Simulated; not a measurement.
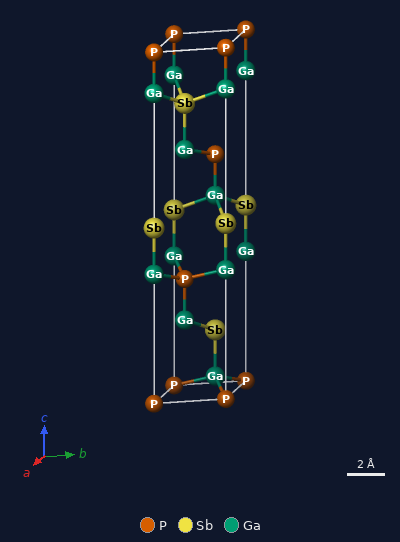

*The input geometry (ball-and-stick view of the cell 3 times as large as that of the calculation, set on its symmetry axes, seen slightly off an axis). An atom can appear more than once, as a periodic image.*

Near neighbours in the periodic cell (some may lie outside the picture): P has 4 Ga at 2.36 to 2.47 Å; Sb has 4 Ga at 2.57 to 2.65 Å; Ga has 3 P at 2.47 Å and 1 Sb at 2.65 Å; Ga has 1 P at 2.36 Å and 3 Sb at 2.57 Å.

## Molecular dynamics, with input and output: Ga2SbP (part 1 of 2)

- system: Ga2SbP (R3m, 4 atoms in the cell)
- method: DFT, r2SCAN, plane waves, PAW, no spin polarisation

The structure was built on a prototype by a generator; it need not be a known phase. The geometry comes from this level: r2SCAN. It belongs to a series of runs on one base structure; here: nve at 200 K.

### Input file
```yaml
crystal:
  lattice:
    - [2.0502117291, 1.1836902937, 6.7118848991]
    - [-2.0502117291, 1.1836902937, 6.7118848991]
    - [0.0, -2.3673805874, 6.7118848991]
  atoms:
    - { symbol: P, position: [0.0003103521, 0.0003103521, 0.0003103521] }
    - { symbol: Sb, position: [0.5004053678, 0.5004053678, 0.5004053678] }
    - { symbol: Ga, position: [0.6319830138, 0.6319830138, 0.6319830138] }
    - { symbol: Ga, position: [0.1173012663, 0.1173012663, 0.1173012663] }
kpoints:
  mp_grid: { grid: [4, 4, 4] }
hamiltonian:
  xc: r2scan
scf:
  occupations: { method: fermi_dirac, width: 0.02 }
md:
  ensemble: nve
  temperature: 200
  timestep: 1.0
  n_steps: 20
  initial_velocities: maxwell_boltzmann
  seed: 5286
```

Hardware: 4 threads of Intel Xeon (Granite Rapids), 32 GiB of memory available, shared host.

Launch command:
```bash
dft run input.yaml --threads 4 --pin off --max-ram 3686MiB --backend cpu --events-out ev --progress --plain --runs-dir out
```

### Log
```
Warning: md: disabling space-group detection — thermal motion breaks the input geometry's symmetry, so no spatial operation reduces the k-mesh or symmetrises the density; time reversal is kept, so that k and −k are solved as one point where they differ and the mesh holds both, and exact exchange and, on two spinor components, a DFT+U term hold to it where the run has them: on two components no moment then forms, and a state that bears one, which a typed moment (crystal.atoms[].spin; refused beside efield: under a hybrid functional) reaches, can lie lower, under hf by electronvolts; crystal.symmetry.detect: false (a key that needs symmetry detection or time reversal refuses this as the deck is read) with time_reversal: false beside it drops time reversal too
basis.fft_grid_basis auto: the FFT boxes are laid along the combinations [[1, 0, -1], [0, 1, -1], [0, 0, 1]] of the cell's own vectors, 4.100, 4.100 and 7.117 Å long. The dense box has 30×30×54 points. Along the cell's own vectors, as sized, it would have 54×54×54, 3.24 times as many. Of the 6 symmetry operations that the crystal satisfies within crystal.symmetry.tolerance (time reversal apart; of a slab, those that keep its plane) the dense box along the cell's own vectors carries 6, and the one as laid loses 4 of those. basis.fft_grid_basis: typed keeps the cell's own vectors: state it where this run's energies or levels are differenced outside the engine with another run's, or held beside a run that keeps those vectors.
Engine: dft, x86_64-unknown-linux-gnu
Pseudopotentials: kind: paw
Pseudopotential: P, paw, valence charge 5, recommended cutoff 500 eV (meta_gga), P.paw
Pseudopotential: Sb, paw, valence charge 15, recommended cutoff 500 eV (meta_gga), Sb.paw
Pseudopotential: Ga, paw, valence charge 13, recommended cutoff 500 eV (meta_gga), Ga.paw
Functional definition: r2SCAN
  parameter k0 = 0.174
  parameter k1 = 0.065
  parameter a1 = 4.9479
  exchange = r2scan_x(k0 = k0, k1 = k1, a1 = a1)
  correlation = r2scan_c
Crystal: 4 atoms, lattice volume = 97.731 Å³
Basis set: ecut = 500 eV, 2467 PW (Γ), FFT grids on a1−a3, a2−a3, a3, exchange–correlation on 120×120×216 points (64 copies of the dense FFT grid, shifted against one another)
Bands: 28, of which v1, the nominal top of the filled ones, is band 23 counted from 1 (22 counted from 0)
Symmetry: 1 space group operations
k-points: 36 of 64 (time reversal used)
Non-local potential: P, projectors of the file, l = 0: 2, l = 1: 2, l = 2: 2
Non-local potential: Sb, projectors of the file, l = 0: 2, l = 1: 2, l = 2: 2, l = 3: 2
Non-local potential: Ga, projectors of the file, l = 0: 2, l = 1: 2, l = 2: 3, l = 3: 1
PAW form: soft (Blöchl's): semilocal exchange-correlation on the pseudo side does not see the compensation charge
PAW frozen core: P, regenerated for the run's functional (the file was generated under x = pbe(κ = 0.804, μ = 0.2195149727645171), c = pbe(β = 0.06672455060314922))
PAW frozen core: Sb, regenerated for the run's functional (the file was generated under x = pbe(κ = 0.804, μ = 0.2195149727645171), c = pbe(β = 0.06672455060314922))
PAW frozen core: Ga, regenerated for the run's functional (the file was generated under x = pbe(κ = 0.804, μ = 0.2195149727645171), c = pbe(β = 0.06672455060314922))
PAW one-centre angular grid: P, 302 points (default); XC on 160 Gauss nodes
PAW one-centre angular grid: Sb, 590 points (default); XC on 160 Gauss nodes
PAW one-centre angular grid: Ga, 590 points (default); XC on 160 Gauss nodes
Initial density: superposition of atomic densities (neutral atoms: chi_scale 0, normalization atom), corrected by the library's trained network
Initial wavefunctions: pseudopotential atomic-orbital guess
Functional: x = r2scan, c = r2scan; τ floored in thin density (d = 2e-4 eV/Å³)
SCF iter   1: F=—  HF=-14839.808203 eV  |F-HF|=—  |Δ(HF+E_count)|=         —  Δρ=8.69e-3  dr2=4.54e-2  dr2_τ=9.78e-3  ethr=1.77e-3  ⟨swp⟩=7.2  Hψ=4826  notcnv=0
preconditioner: auto → LDOS  [insulator: Δε(μ)=0.322 eV  Ē_g=14.612 eV  σ=0.020 eV  W_gap=0.50  n_scr=28 (ndim 8)  ℏωp=22.5 eV  f_vac=0.044  D(μ)=0.79/eV (n_scr^D=2)  ε∞_Penn≈3.4  β→1.0]
SCF iter   2: F=—  HF=-14839.869043 eV  |F-HF|=—  |Δ(HF+E_count)|=   6.08e-2  Δρ=7.70e-3  dr2=5.85e-2  dr2_τ=5.86e-4  ethr=9.86e-5  ⟨swp⟩=3.5  Hψ=2277  notcnv=0  defer=33
SCF iter   3: F=—  HF=-14839.824627 eV  |F-HF|=—  |Δ(HF+E_count)|=   4.44e-2  Δρ=1.16e-3  dr2=1.56e-3  dr2_τ=1.02e-5  ethr=9.86e-5  ⟨swp⟩=3.2  Hψ=1922  notcnv=0  defer=33
SCF iter   4: F=—  HF=-14839.824077 eV  |F-HF|=—  |Δ(HF+E_count)|=   5.50e-4  Δρ=4.10e-4  dr2=6.59e-4  dr2_τ=5.02e-6  ethr=3.38e-6  ⟨swp⟩=3.0  Hψ=2095  notcnv=0  defer=33
SCF iter   5: F=—  HF=-14839.823911 eV  |F-HF|=—  |Δ(HF+E_count)|=   1.66e-4  Δρ=1.06e-4  dr2=2.53e-5  dr2_τ=5.71e-7  ethr=1.43e-6  ⟨swp⟩=3.0  Hψ=1915  notcnv=0  defer=33
SCF iter   6: F=—  HF=-14839.823903 eV  |F-HF|=—  |Δ(HF+E_count)|=   8.81e-6  Δρ=2.25e-5  dr2=4.36e-7  dr2_τ=8.50e-9  ethr=5.50e-8  ⟨swp⟩=2.1  Hψ=1468  notcnv=0  defer=33
SCF iter   7: F=—  HF=-14839.823905 eV  |F-HF|=—  |Δ(HF+E_count)|=   2.74e-6  Δρ=6.30e-6  dr2=3.20e-8  dr2_τ=9.61e-10  ethr=9.48e-10  ⟨swp⟩=2.1  Hψ=1833  notcnv=0  defer=33
SCF iter   8: F=-14839.823905 eV  HF=-14839.823905 eV  |F-HF|=3.40e-9  |Δ(HF+E_count)|=   2.20e-8  Δρ=1.93e-6  dr2=2.93e-9  dr2_τ=1.08e-10  ethr=8.70e-12  ⟨swp⟩=5.9  Hψ=4326  notcnv=0
SCF 1 converged in 8 iterations: F = -14839.823905 eV  dr2 = 2.93e-9
  greatest PAW one-centre occupation: 0.994 electrons in one spin orbital (limit 2), on the Ga atom at site 2 (counted from 0), in its partial waves of l = 2
md step     0: t =     0.00 fs  T =   200.0 K  F+E_penalty+E_count = -14839.82390543 eV  E_kin = 0.077556 eV  conserved = -14839.74634943 eV  (8 SCF iters)
Initial density: handed on by an earlier stage of this run
Initial wavefunctions: those handed on with the density
iter 1 solved again at ethr=6.65e-8 eV; its pass at ethr=3.10e-3 eV (dr2=3.06e-5 eV) is discarded
SCF iter   1: F=—  HF=-14839.823593 eV  |F-HF|=—  |Δ(HF+E_count)|=         —  Δρ=2.62e-4  dr2=3.60e-5  dr2_τ=1.13e-4  ethr=6.65e-8  ⟨swp⟩=4.1  Hψ=6295  notcnv=0
automatic band count: iteration 1 solves 27 bands in place of 28: the levels show a gap, and the empty bands left out lie too high to hold charge; the band table lists the bands solved (type scf.n_extra_bands for more)
preconditioner: auto → LDOS  [metal: Δε(μ)=0.013 eV  Ē_g=14.088 eV  σ=0.020 eV  W_gap=0.16  n_scr=28 (ndim 8)  ℏωp=22.5 eV  f_vac=0.043  D(μ)=0.76/eV (n_scr^D=2)  β→1.0]
SCF iter   2: F=—  HF=-14839.823736 eV  |F-HF|=—  |Δ(HF+E_count)|=   1.43e-4  Δρ=1.07e-4  dr2=1.68e-5  dr2_τ=3.02e-7  ethr=6.65e-8  ⟨swp⟩=7.8  Hψ=3924  notcnv=0  defer=33
automatic band count: iteration 2 solves 28 bands in place of 27: the levels no longer show a gap clear of their residuals, so the SCF keeps every band
SCF iter   3: F=—  HF=-14839.823730 eV  |F-HF|=—  |Δ(HF+E_count)|=   6.29e-6  Δρ=3.22e-5  dr2=1.41e-6  dr2_τ=2.31e-8  ethr=3.65e-8  ⟨swp⟩=2.1  Hψ=2039  notcnv=0  defer=33
SCF iter   4: F=—  HF=-14839.823735 eV  |F-HF|=—  |Δ(HF+E_count)|=   4.64e-6  Δρ=2.01e-5  dr2=1.77e-6  dr2_τ=1.52e-8  ethr=3.06e-9  ⟨swp⟩=2.8  Hψ=1867  notcnv=0  defer=33
SCF iter   5: F=—  HF=-14839.823734 eV  |F-HF|=—  |Δ(HF+E_count)|=   4.34e-7  Δρ=4.57e-6  dr2=3.11e-8  dr2_τ=8.20e-10  ethr=3.06e-9  ⟨swp⟩=3.0  Hψ=1919  notcnv=0  defer=33
SCF iter   6: F=-14839.823734 eV  HF=-14839.823734 eV  |F-HF|=8.73e-10  |Δ(HF+E_count)|=   9.19e-9  Δρ=1.08e-6  dr2=1.26e-9  dr2_τ=1.14e-10  ethr=8.70e-12  ⟨swp⟩=4.4  Hψ=4302  notcnv=0
SCF 2 converged in 6 iterations: F = -14839.823734 eV  dr2 = 1.26e-9
md step     1: t =     1.00 fs  T =   199.6 K  F+E_penalty+E_count = -14839.82373434 eV  E_kin = 0.077385 eV  conserved = -14839.74634949 eV  (6 SCF iters)
[... from here on the SCF iterations and repeated set-up lines of each step are left out, up to the last step ...]
SCF 3 converged in 6 iterations: F = -14839.823412 eV  dr2 = 1.23e-9
md step     2: t =     2.00 fs  T =   198.7 K  F+E_penalty+E_count = -14839.82341215 eV  E_kin = 0.077063 eV  conserved = -14839.74634956 eV  (6 SCF iters)
SCF 4 converged in 6 iterations: F = -14839.822938 eV  dr2 = 1.20e-9
md step     3: t =     3.00 fs  T =   197.5 K  F+E_penalty+E_count = -14839.82293813 eV  E_kin = 0.076588 eV  conserved = -14839.74634964 eV  (6 SCF iters)
SCF 5 converged in 6 iterations: F = -14839.822312 eV  dr2 = 1.26e-9
md step     4: t =     4.00 fs  T =   195.9 K  F+E_penalty+E_count = -14839.82231181 eV  E_kin = 0.075962 eV  conserved = -14839.74634969 eV  (6 SCF iters)
SCF 6 converged in 2 iterations: F = -14839.821533 eV  dr2 = 6.68e-10
md step     5: t =     5.00 fs  T =   193.9 K  F+E_penalty+E_count = -14839.82153349 eV  E_kin = 0.075184 eV  conserved = -14839.74634967 eV  (2 SCF iters)
SCF 7 converged in 3 iterations: F = -14839.820605 eV  dr2 = 8.81e-10
md step     6: t =     6.00 fs  T =   191.5 K  F+E_penalty+E_count = -14839.82060485 eV  E_kin = 0.074255 eV  conserved = -14839.74634956 eV  (3 SCF iters)
SCF 8 converged in 2 iterations: F = -14839.819529 eV  dr2 = 9.13e-10
md step     7: t =     7.00 fs  T =   188.7 K  F+E_penalty+E_count = -14839.81952942 eV  E_kin = 0.073180 eV  conserved = -14839.74634931 eV  (2 SCF iters)
SCF 9 converged in 2 iterations: F = -14839.818313 eV  dr2 = 3.85e-9
md step     8: t =     8.00 fs  T =   185.6 K  F+E_penalty+E_count = -14839.81831289 eV  E_kin = 0.071964 eV  conserved = -14839.74634892 eV  (2 SCF iters)
SCF 10 converged in 3 iterations: F = -14839.816963 eV  dr2 = 8.17e-10
md step     9: t =     9.00 fs  T =   182.1 K  F+E_penalty+E_count = -14839.81696323 eV  E_kin = 0.070615 eV  conserved = -14839.74634834 eV  (3 SCF iters)
SCF 11 converged in 6 iterations: F = -14839.815491 eV  dr2 = 1.48e-9
md step    10: t =    10.00 fs  T =   178.3 K  F+E_penalty+E_count = -14839.81549059 eV  E_kin = 0.069143 eV  conserved = -14839.74634759 eV  (6 SCF iters)
SCF 12 converged in 3 iterations: F = -14839.813907 eV  dr2 = 6.64e-11
md step    11: t =    11.00 fs  T =   174.2 K  F+E_penalty+E_count = -14839.81390718 eV  E_kin = 0.067560 eV  conserved = -14839.74634675 eV  (3 SCF iters)
SCF 13 converged in 2 iterations: F = -14839.812227 eV  dr2 = 3.21e-9
md step    12: t =    12.00 fs  T =   169.9 K  F+E_penalty+E_count = -14839.81222698 eV  E_kin = 0.065881 eV  conserved = -14839.74634585 eV  (2 SCF iters)
SCF 14 converged in 3 iterations: F = -14839.810466 eV  dr2 = 5.03e-10
md step    13: t =    13.00 fs  T =   165.4 K  F+E_penalty+E_count = -14839.81046553 eV  E_kin = 0.064121 eV  conserved = -14839.74634485 eV  (3 SCF iters)
SCF 15 converged in 2 iterations: F = -14839.808640 eV  dr2 = 2.83e-9
md step    14: t =    14.00 fs  T =   160.6 K  F+E_penalty+E_count = -14839.80863963 eV  E_kin = 0.062296 eV  conserved = -14839.74634371 eV  (2 SCF iters)
SCF 16 converged in 2 iterations: F = -14839.806767 eV  dr2 = 1.42e-9
md step    15: t =    15.00 fs  T =   155.8 K  F+E_penalty+E_count = -14839.80676708 eV  E_kin = 0.060425 eV  conserved = -14839.74634256 eV  (2 SCF iters)
SCF 17 converged in 2 iterations: F = -14839.804866 eV  dr2 = 8.40e-10
md step    16: t =    16.00 fs  T =   150.9 K  F+E_penalty+E_count = -14839.80486638 eV  E_kin = 0.058525 eV  conserved = -14839.74634144 eV  (2 SCF iters)
SCF 18 converged in 2 iterations: F = -14839.802956 eV  dr2 = 8.82e-10
md step    17: t =    17.00 fs  T =   146.0 K  F+E_penalty+E_count = -14839.80295650 eV  E_kin = 0.056616 eV  conserved = -14839.74634031 eV  (2 SCF iters)
SCF 19 converged in 2 iterations: F = -14839.801057 eV  dr2 = 2.45e-10
md step    18: t =    18.00 fs  T =   141.1 K  F+E_penalty+E_count = -14839.80105657 eV  E_kin = 0.054717 eV  conserved = -14839.74633913 eV  (2 SCF iters)
SCF 20 converged in 2 iterations: F = -14839.799186 eV  dr2 = 8.22e-10
md step    19: t =    19.00 fs  T =   136.3 K  F+E_penalty+E_count = -14839.79918566 eV  E_kin = 0.052848 eV  conserved = -14839.74633790 eV  (2 SCF iters)
iter 1 solved again at ethr=3.37e-8 eV; its pass at ethr=3.10e-3 eV (dr2=1.55e-5 eV) is discarded
SCF iter   1: F=—  HF=-14839.797260 eV  |F-HF|=—  |Δ(HF+E_count)|=         —  Δρ=2.07e-4  dr2=1.78e-5  dr2_τ=7.68e-5  ethr=3.37e-8  ⟨swp⟩=4.4  Hψ=6435  notcnv=0
automatic band count: iteration 1 solves 27 bands in place of 28: the levels show a gap, and the empty bands left out lie too high to hold charge; the band table lists the bands solved (type scf.n_extra_bands for more)
preconditioner: auto → Resta (q_TF=auto, 2.406 Å⁻¹)  ε∞=3.6  [insulator: Δε(μ)=0.193 eV  Ē_g=14.092 eV  σ=0.020 eV  W_gap=0.98  n_scr=28 (ndim 8)  ℏωp=22.5 eV  f_vac=0.043  D(μ)=0.03/eV (n_scr^D=0)  ε∞_Penn≈3.6]
SCF iter   2: F=—  HF=-14839.797358 eV  |F-HF|=—  |Δ(HF+E_count)|=   9.78e-5  Δρ=1.26e-4  dr2=6.38e-6  dr2_τ=7.41e-8  ethr=3.37e-8  ⟨swp⟩=2.3  Hψ=1631  notcnv=0
SCF iter   3: F=—  HF=-14839.797361 eV  |F-HF|=—  |Δ(HF+E_count)|=   3.31e-6  Δρ=3.94e-5  dr2=8.74e-7  dr2_τ=8.51e-9  ethr=1.39e-8  ⟨swp⟩=1.2  Hψ=979  notcnv=0
SCF iter   4: F=—  HF=-14839.797362 eV  |F-HF|=—  |Δ(HF+E_count)|=   1.06e-6  Δρ=4.99e-6  dr2=2.03e-8  dr2_τ=4.37e-10  ethr=1.90e-9  ⟨swp⟩=2.1  Hψ=1266  notcnv=0
SCF iter   5: F=—  HF=-14839.797362 eV  |F-HF|=—  |Δ(HF+E_count)|=   1.62e-8  Δρ=2.77e-6  dr2=5.90e-9  dr2_τ=8.80e-11  ethr=8.70e-12  ⟨swp⟩=5.9  Hψ=4326  notcnv=0
SCF iter   6: F=-14839.797362 eV  HF=-14839.797362 eV  |F-HF|=2.95e-10  |Δ(HF+E_count)|=   5.49e-9  Δρ=6.64e-7  dr2=3.73e-10  dr2_τ=1.30e-11  ethr=8.70e-12  ⟨swp⟩=5.0  Hψ=3884  notcnv=0
SCF 21 converged in 6 iterations: F = -14839.797362 eV  dr2 = 3.73e-10
md step    20: t =    20.00 fs  T =   131.6 K  F+E_penalty+E_count = -14839.79736245 eV  E_kin = 0.051026 eV  conserved = -14839.74633672 eV  (6 SCF iters)
iter 1 solved again at ethr=1.00e-12 eV; its pass at ethr=3.10e-3 eV (dr2=3.72e-10 eV) is discarded
SCF iter   1: F=—  HF=-14839.797362 eV  |F-HF|=—  |Δ(HF+E_count)|=         —  Δρ=6.64e-7  dr2=3.73e-10  dr2_τ=1.30e-11  ethr=1.00e-12  ⟨swp⟩=3.6  Hψ=5472  notcnv=0
preconditioner: auto → Resta (q_TF=auto, 2.406 Å⁻¹)  ε∞=3.4  [insulator: Δε(μ)=0.193 eV  Ē_g=14.475 eV  σ=0.020 eV  W_gap=0.98  n_scr=28 (ndim 8)  ℏωp=22.5 eV  f_vac=0.043  D(μ)=0.03/eV (n_scr^D=0)  ε∞_Penn≈3.4]
SCF iter   2: F=-14839.797362 eV  HF=-14839.797362 eV  |F-HF|=1.67e-10  |Δ(HF+E_count)|=  2.49e-10  Δρ=4.10e-7  dr2=1.50e-10  dr2_τ=1.84e-12  ethr=1.00e-12  ⟨swp⟩=4.0  Hψ=2966  notcnv=0
SCF 22 converged in 2 iterations: F = -14839.797362 eV  dr2 = 1.50e-10
```

Cost: the r2SCAN dynamics run behind this (4 atoms in its input) took 51 s (wall time) on 4 threads of Intel Xeon 6975P-C (Granite Rapids). The machine was shared, so the time is rough. The program was a development build.
